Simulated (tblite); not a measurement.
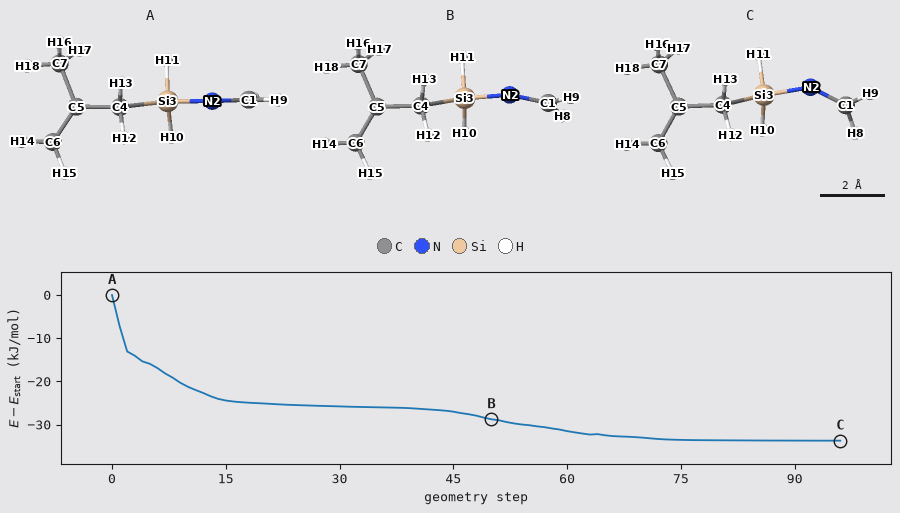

Frames of a relaxation of C$_{5}$H$_{11}$NSi, marked on the history of the run. Style: ball-and-stick. Shown at a tilt.

All numbers below come from GFN2-xTB geometry optimisation, gas phase (tblite 0.8.0). 

Q: Describe the path.

A: Over 96 geometry steps the energy falls by 33.7 kJ/mol. H8 moves most after the best rigid fit: 1.29 Å. By element the largest moves are H 1.29 Å, N 0.64 Å, Si 0.40 Å, C 0.28 Å. Some distances before and after: C1–N2 1.299 → 1.246 Å, Si3–C4 1.878 → 1.910 Å, C4–C5 1.517 → 1.491 Å, Si3–H11 1.489 → 1.464 Å. Bond angles that change, for instance: C1–N2–Si3 115.9° → 135.2°, N2–Si3–H10 108.7° → 118.8°, N2–Si3–H11 107.6° → 101.8°. Groups turn about N2–Si3 by about 60°. Cost: 1.3 s on 1 thread of Intel(R) Xeon(R) Processor @ 2.50GHz, with other jobs on the host. From step 0 to 50: H8 moves most (0.69 Å), energy −28.8 kJ/mol. From step 50 to 96: H8 moves most (0.69 Å), energy −4.95 kJ/mol.

```
step  E − E(0), kJ/mol
   0              0.00
   1             -7.18
   2            -13.06
   3            -14.04
   4            -15.35
   5            -15.93
   6            -16.92
   7            -18.14
   8            -19.13
   9            -20.30
  10            -21.23
  15            -24.41
  19            -25.01
  24            -25.45
  28            -25.68
  33            -25.91
  37            -26.05
  42            -26.51
  46            -27.33
  51            -28.98
  55            -30.12
  60            -31.50
  64            -32.19
  69            -32.89
  73            -33.42
  78            -33.60
  82            -33.64
  87            -33.68
  91            -33.70
  96            -33.71
```
